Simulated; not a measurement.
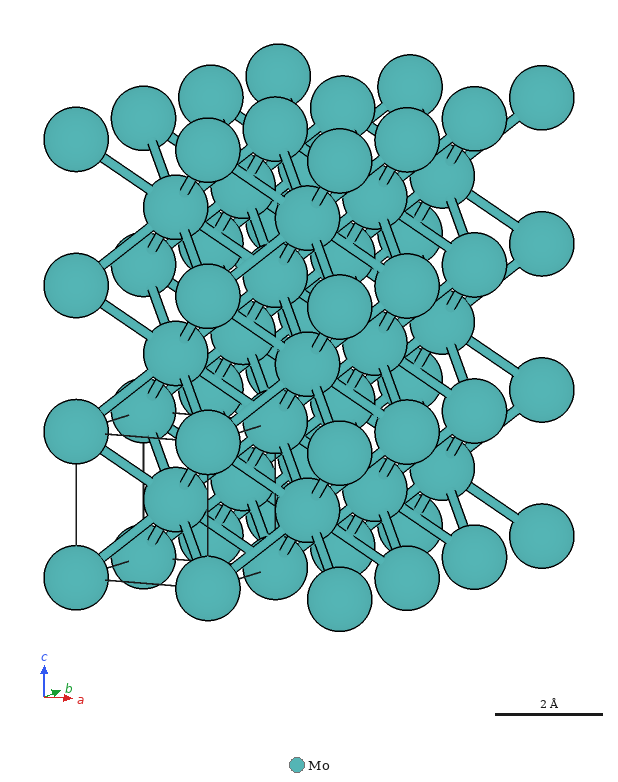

Figure 1. The structure (ball-and-stick view of the cell 2 times as large as that of the calculation, set on its symmetry axes, repeated 2 × 3 × 3, seen slightly off an axis).

Run report: Mo, single-point calculation

- system: Mo (Im-3m, 1 atom in the cell)
- method: DFT, PBE, PAW with the program's default frozen-core files, scalar-relativistic, no spin polarisation

Its volume is 0.69 times that of the source entry. It belongs to a series of runs on one base structure; here: volume scaled by 0.689, to set the pressure.

Input file:
```yaml
crystal:
  lattice:
    - [-1.3958092119, 1.3958092119, 1.3958092119]
    - [1.3958092119, -1.3958092119, 1.3958092119]
    - [1.3958092119, 1.3958092119, -1.3958092119]
  atoms:
    - { symbol: Mo, position: [0.0, 0.0, 0.0] }
kpoints:
  mp_grid: { grid: [19, 19, 19] }
scf:
  occupations: { method: fermi_dirac, width: 0.05 }
hamiltonian:
  xc: pbe
  pseudopotentials: { kind: paw }
output:
  forces: true
  stress: true
  eigenvalues: true
```

Machine: 1 thread of Intel Xeon (Sapphire Rapids), 64 GiB of memory available, shared host.

Run as:
```bash
dft run input.yaml --threads 1 --pin off --max-ram 3584MiB --backend cpu --events-out ev --progress --plain --runs-dir out
```

The program's output:
```
Engine: dft, x86_64-unknown-linux-gnu
Pseudopotentials: kind: paw
Pseudopotential: Mo, paw, valence charge 14, recommended cutoff 420 eV (normal), Mo.paw
Functional definition: PBE
  parameter kappa = 0.804
  parameter beta = 0.06672455060314922
  exchange = pbe_x(kappa = kappa, mu = beta*pi^2/3)
  correlation = pbe_c(beta = beta)
Crystal: 1 atoms, lattice volume = 10.878 Å³
Basis set: ecut = 420 eV, 201 PW (Γ), exchange–correlation on 36×36×36 points (8 copies of the dense FFT grid, shifted against one another)
Bands: 11, of which v1, the nominal top of the filled ones, is band 7 counted from 1 (6 counted from 0)
Symmetry: 48 space group operations
Space group: Im-3m (ITA 229), of the structure as read, at distance tolerance 2.2e-5 Å
k-points: 220 of 6859
Non-local potential: Mo, projectors of the file, l = 0: 3, l = 1: 2, l = 2: 2, l = 3: 1
PAW form: soft (Blöchl's): semilocal exchange-correlation on the pseudo side does not see the compensation charge
PAW one-centre angular grid: Mo, 590 points (default); XC on 64 Gauss nodes
Initial density: superposition of atomic densities (neutral atoms: chi_scale 0, normalization atom), corrected by the library's trained network
Initial wavefunctions: pseudopotential atomic-orbital guess
Functional: x = pbe(κ = 0.804, μ = 0.2195149727645171), c = pbe(β = 0.06672455060314922)
SCF iter   1: F=—  HF=-4953.717431 eV  |F-HF|=—  |Δ(HF+E_count)|=         —  Δρ=9.30e-3  dr2=2.06e-3  ethr=1.77e-3  ⟨swp⟩=5.0  Hψ=14425  notcnv=0
preconditioner: auto → none  [metal: Δε(μ)=0.005 eV  Ē_g=27.293 eV  σ=0.050 eV  W_gap=0.03  n_scr=0 (ndim 8)  ℏωp=39.0 eV  f_vac=0.000  D(μ)=0.84/eV (n_scr^D=12)]
SCF iter   2: F=—  HF=-4953.717738 eV  |F-HF|=—  |Δ(HF+E_count)|=   3.08e-4  Δρ=4.55e-3  dr2=4.44e-4  ethr=1.47e-5  ⟨swp⟩=1.6  Hψ=4372  notcnv=0
SCF iter   3: F=—  HF=-4953.718128 eV  |F-HF|=—  |Δ(HF+E_count)|=   3.89e-4  Δρ=3.29e-4  dr2=8.48e-6  ethr=3.17e-6  ⟨swp⟩=1.0  Hψ=2403  notcnv=0
SCF iter   4: F=—  HF=-4953.718125 eV  |F-HF|=—  |Δ(HF+E_count)|=   2.53e-6  Δρ=5.73e-5  dr2=7.70e-8  ethr=6.06e-8  ⟨swp⟩=2.0  Hψ=3536  notcnv=0
iter 5 did not close the SCF: its close was put off for the readings that it lacked (scf_convergence_deferred on its scf_iter line)
SCF iter   5: F=-4953.718125 eV  HF=-4953.718125 eV  |F-HF|=2.56e-10  |Δ(HF+E_count)|=   5.70e-8  Δρ=4.83e-6  dr2=1.22e-9  ethr=5.50e-10  ⟨swp⟩=2.3  Hψ=3101  notcnv=0
SCF iter   6: F=-4953.718125 eV  HF=-4953.718125 eV  |F-HF|=6.37e-12  |Δ(HF+E_count)|=  1.48e-10  Δρ=5.37e-7  dr2=5.51e-12  ethr=8.68e-12  ⟨swp⟩=1.3  Hψ=7388  notcnv=0
SCF 1 converged in 6 iterations: F = -4953.718125 eV  dr2 = 5.51e-12
  greatest PAW one-centre occupation: 0.999 electrons in one spin orbital (limit 2), on the Mo atom at site 0 (counted from 0), in its partial waves of l = 0
SCF converged after 6 iterations
Free energy (F): -4953.718125 eV
Harris-Foulkes:  -4953.718125 eV  (|F-HF|=6.37e-12)
Internal energy: -4953.711498 eV  (E = F + TS)
E sigma→0 (E₀):  -4953.714812 eV
Entropy (-TS):   -0.006627 eV (-6.627 meV/atom)
Fermi energy:    31.705547 eV
--- Per-component energies (eV) ---
  E_band       = 83.470638
  E_kinetic    = 463.153883
  E_local      = -520.036261  (includes V_loc(G=0)·N_el)
  E_nonlocal   = 147.774826
  E_hartree    = 189.210157
  E_xc         = -189.849120
  E_vxc        = -237.636923  (∫ρ·V_xc dr)
  E_paw        = -3204.329725  (= ΣΔE_a)
  E_vpaw       = -148.205290  (= ΣTr[D̂ρ^β])
  E_aug_tail   = 0.000044  (compensation charges beyond the density's cutoff)
  E_ewald      = -1839.635303
  E_smearing   = -0.006627  (= −TS)
  E_closure    = 0.000000  (closes the sum)
  Σ components = -4953.718125   (vs F -4953.718125, Δ=0.00e0)
--- Forces (eV/Å), atoms counted from 1 ---
  atom   1  Mo     0.00000000    -0.00000000     0.00000000
  max |Σ_I F_I| component: 1.36e-31 eV/Å
--- Stress (GPa, compression-positive) ---
      203.710444      -0.000000      -0.000000
       -0.000000     203.710444       0.000000
       -0.000000      -0.000000     203.710444
  P = ⅓ Tr σ = 203.7104 GPa (2037.104 kbar)
--- Band table (eV; the first three rows and the last of 220) ---
  k-point 0: bands = ["-30.3164", "-2.0118", "-2.0118", "-2.0118", "23.7881", "29.2433", "29.2433", "29.2433", "33.8237", "33.8237", "46.3777"]
  k-point 1: bands = ["-30.2903", "-2.1365", "-2.0481", "-2.0139", "23.9800", "29.1207", "29.2253", "29.4317", "33.6060", "33.8176", "46.5515"]
  k-point 2: bands = ["-30.2143", "-2.4902", "-2.1518", "-2.0201", "24.5003", "28.7829", "29.1604", "29.9888", "33.1521", "33.8121", "47.0189"]
  k-point 219: bands = ["-28.5999", "-4.6754", "-4.6511", "-4.6511", "22.6603", "22.7205", "37.6998", "37.6998", "37.9225", "43.9761", "44.5632"]
```

Key numbers:

```tsv
quantity	value
outcome	converged
space group (tolerance 0.01 Å)	Im-3m (229)
electrons treated	14
free energy	−4953.7181 eV
Fermi energy	31.706 eV
pressure	203.71 GPa
largest force (length of the vector)	under 0.001 eV/Å
wall time	1.7 s
peak memory	0.34 GiB
```

Remarks:

The cell is under a pressure of 204 GPa at this level, so it is not at its equilibrium volume.
